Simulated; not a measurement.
# Relaxation around Zr on the B site in BN

Zr on the B site in BN, a crystal with space group P6₃mc: charge state −1, in a supercell of 128 atoms whose total spin moment was set to 2 μB. The atoms were relaxed with r²SCAN.

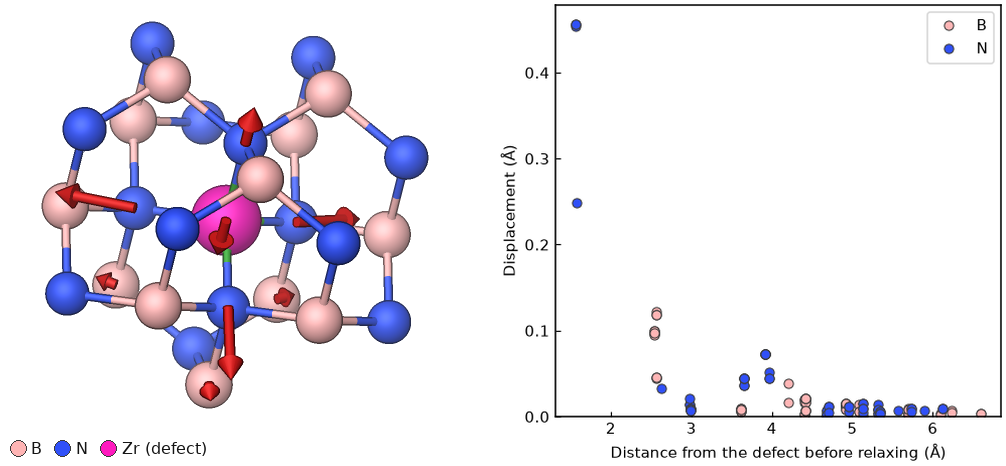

Left: the surroundings of the defect before relaxing, with arrows 3 times as long as the displacements. Right: how far each other atom moves.

The nearest neighbours of the Zr atom are four N. Their distance from it grows from 1.56 to 1.98 Å on average. They don't all do so alike: afterwards they lie between 1.95 and 2.07 Å away. Zr itself leaves the site's centre by 0.25 Å. The largest displacement of another atom is 0.46 Å; beyond 4.9 Å, half the shortest distance between a defect and its periodic image, no atom moves by more than 0.02 Å.

Measured cost: 10 min on 4 threads of Arm Neoverse V2, shared host (relaxation of atoms, r2SCAN, spin-polarised, ZrB63N64, 128 atoms, charge -1, k-mesh 1×1×1, cutoff 500 eV).
